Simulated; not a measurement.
## Abstraction of H: GeH(CH3)3 + C2HF4O → GeH(CH2)(CH3)2 + C2H2F4O

Gas-phase species: GeH(CH3)3, singlet; C2HF4O `F[C](F)OC(F)F`, doublet; GeH(CH2)(CH3)2, doublet; C2H2F4O (1,1′-oxybis[1,1-difluoromethane]) `FC(F)OC(F)F`, singlet. A radical takes H: the energy is the difference in strength between two C–H bonds in different surroundings.

Shapes, held fixed at every level: PBE0-D4/def2-TZVP. Flexible molecules stand in one conformer, not always the lowest. Programs: an electronic-structure code. Electronic energies: no zero-point or thermal term.

| level | kind | ΔE (kJ/mol) | less CCSD(T)/def2-TZVPP |
| --- | --- | --- | --- |
| HF/def2-TZVPP | Hartree–Fock | -20.8 | -7.6 |
| r2SCAN-D4/def2-TZVPP | meta-GGA | -3.4 | +9.8 |
| B3LYP-D4/def2-TZVPP | global hybrid | -4.6 | +8.6 |
| PBE0-D4/def2-TZVPP | global hybrid | -2.8 | +10.4 |
| wB97M-V/def2-TZVPP | range-separated hybrid | -9.6 | +3.6 |
| wB97X-V/def2-TZVPP | range-separated hybrid | -5.3 | +7.9 |
| B2PLYP/def2-TZVPP | double hybrid | -6.9 | +6.3 |
| CCSD(T)/def2-TZVPP | coupled cluster or CI | -13.2 | 0.0 |

The highest level, CCSD(T)/def2-TZVPP, gives ΔE = -13.2 kJ/mol; the levels span -20.8 to -2.8. The column of differences is taken from that level and isn't an error. No measured value is set beside it here. Open shells run unrestricted. Relativity is left out for Ge. Outer-core shells of Ge are correlated, in sets that cover them unevenly. CCSD(T)/def2-TZVPP lies outside the range of the other correlated levels here, so it shouldn't be taken on trust.

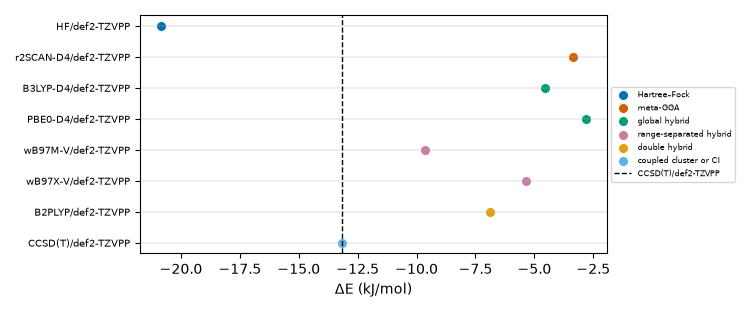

The values of the table, level by level.

Cost: 31 timed runs behind this (inputs of 8 to 14 atoms) needed 2.6 s to 5.4 min of wall time each (median 16 s), on 2 to 4 threads of various AMD EPYC, Arm Neoverse and Intel Xeon processors (where recorded), plus one NVIDIA H100 GPU for 9 of the runs. Some hosts and some GPUs were shared, so the times are rough. The program was a development build.
